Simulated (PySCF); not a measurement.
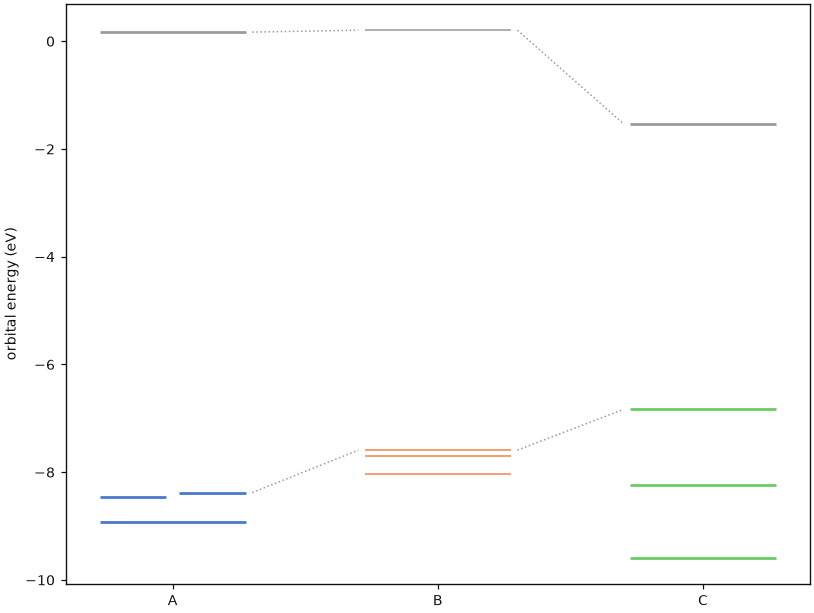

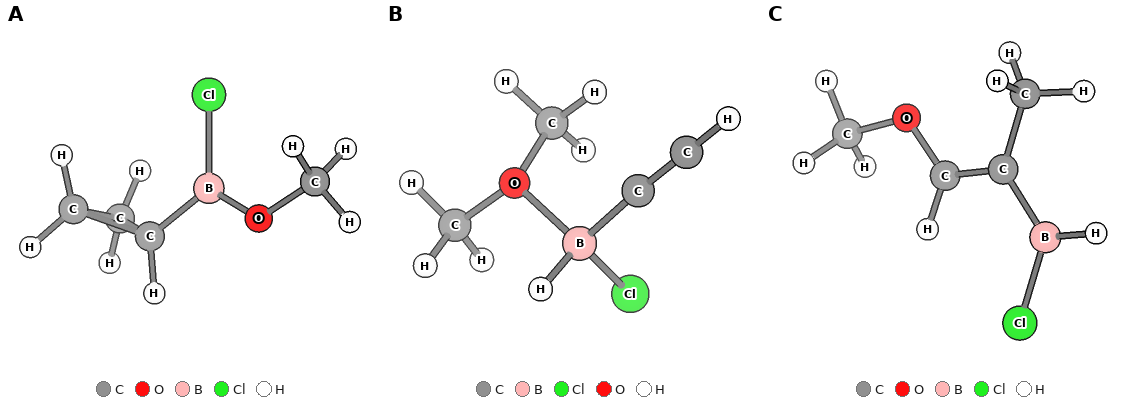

Related molecules: A is C₄H₈BClO, SMILES COB(Cl)C1CC1; B is C₄H₈BClO, SMILES C#C[B@H-](Cl)[O+](C)C; C is C₄H₈BClO, SMILES CO/C=C(\C)BCl. Frontier orbital energies, PBE0/def2-SVPD in PySCF, at a GFN2-xTB geometry (no frequency check); drawn are at most three filled levels and, in grey, the LUMO with any level within 0.03 eV of it; dotted lines join the HOMOs and the LUMOs.

Q: What does the change do to the frontier levels?

A: From A to B the HOMO rises by 0.79 eV and the LUMO hardly moves, so the separation goes from 8.55 to 7.80 eV. From A to C the HOMO rises by 1.54 eV and the LUMO falls by 1.70 eV, so the separation goes from 8.55 to 5.30 eV.

Limits of at least one run: empty levels above zero depend strongly on the basis; one conformer of a flexible molecule; the tight-binding geometry is rougher than a DFT one and adds to the error.

Timing: 3 timed runs behind this (TDDFT PBE0/def2-SVPD; inputs of 15 atoms) took 42 to 45 s of wall time each, on one thread of Arm Neoverse V1. The hosts were shared, so the times are rough.
